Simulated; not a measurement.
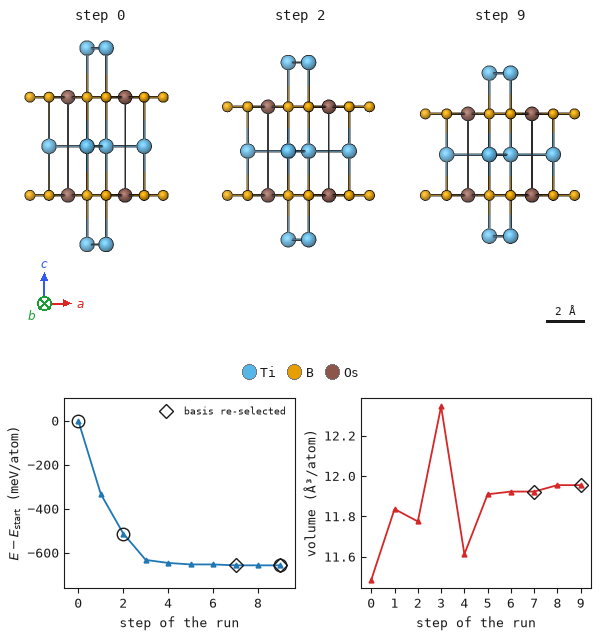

Frames of a relaxation of crystalline Ti₂B₂Os (a generated structure, set up in P6/mmm) (coarse preliminary run), marked on the history of the run. A ball-and-stick model of the cell of the calculation, seen along the b axis.

The calculation used DFT PBE, scalar-relativistic, plane waves, PAW.

Input
```yaml
crystal:
  lattice:
    - [3.54467942, 0.0, 0.0]
    - [-1.77233971, 3.06978243, 0.0]
    - [0.0, 0.0, 5.27787913]
  atoms:
    - { symbol: Ti, position: [0.33333333, 0.66666667, 0.5] }
    - { symbol: Ti, position: [0.66666667, 0.33333333, 0.5] }
    - { symbol: B, position: [0.33333333, 0.66666667, 0.0] }
    - { symbol: B, position: [0.66666667, 0.33333333, 0.0] }
    - { symbol: Os, position: [0.0, 0.0, 0.0] }
basis:
  ecutwfc: 420
kpoints:
  mp_grid: { grid: [6, 6, 4] }
hamiltonian:
  xc: pbe
scf:
  occupations: { method: gaussian, width: 0.1 }
  lower_state_search: "off"
output:
  forces: true
  stress: true
  eigenvalues: true
relax:
  adjacent_minimum: "off"
  f_tol: 0.04
  max_steps: 70
  cell: { stress_tol: 0.4 }
```

Command:
```bash
dft run input.yaml --threads 1 --pin off --max-ram 2560MiB --backend cpu --events-out ev --progress --plain --runs-dir out
```

### Describe the path.

Over 7 accepted moves (9 points after the start) the energy falls by 657 meV per atom. All forces vanish by symmetry, so only the cell relaxes. The pressure goes from 30.54 to 0.03 GPa. At 2 points the geometry stayed and the basis and grid were re-selected for the new cell (energy shift of 4.1 meV per atom at most each time). No atom moves by more than 0.005 Å relative to the cell. The volume changes by +4.1 %, with a = b 3.545 → 3.969 Å (+12.0 %), c 5.278 → 4.381 Å (−17.0 %). Some distances before and after: Ti1–B3 2.639 → 2.191 Å, B3–Os5 2.047 → 2.292 Å, Ti1–Ti2 2.047 → 2.292 Å. The space group stays P6/mmm (No. 191). The run took 45 s on 1 thread of Arm Neoverse N1, with other jobs on the host, peak memory 0.36 GiB. Energy changes below include the shifts from bases selected anew. From step 0 to 2: volume +2.5 %, energy −512 meV per atom. From step 2 to 9: volume +1.5 %, energy −145 meV per atom.

```json
{"step": "0", "E − E(0), meV/atom": "0.00", "pressure, GPa": "30.54", "volume, Å³/atom": "11.486", "note": ""}
{"step": "1", "E − E(0), meV/atom": "-332.49", "pressure, GPa": "12.07", "volume, Å³/atom": "11.837", "note": ""}
{"step": "2", "E − E(0), meV/atom": "-512.17", "pressure, GPa": "7.42", "volume, Å³/atom": "11.775", "note": ""}
{"step": "3", "E − E(0), meV/atom": "-632.10", "pressure, GPa": "-5.42", "volume, Å³/atom": "12.345", "note": ""}
{"step": "4", "E − E(0), meV/atom": "-645.87", "pressure, GPa": "5.20", "volume, Å³/atom": "11.613", "note": ""}
{"step": "5", "E − E(0), meV/atom": "-652.65", "pressure, GPa": "0.19", "volume, Å³/atom": "11.910", "note": ""}
{"step": "6", "E − E(0), meV/atom": "-652.68", "pressure, GPa": "0.00", "volume, Å³/atom": "11.923", "note": ""}
{"step": "7", "E − E(0), meV/atom": "-656.73", "pressure, GPa": "0.53", "volume, Å³/atom": "11.923", "note": "same geometry, new basis"}
{"step": "8", "E − E(0), meV/atom": "-656.81", "pressure, GPa": "0.04", "volume, Å³/atom": "11.955", "note": ""}
{"step": "9", "E − E(0), meV/atom": "-656.84", "pressure, GPa": "0.03", "volume, Å³/atom": "11.955", "note": "same geometry, new basis"}
```
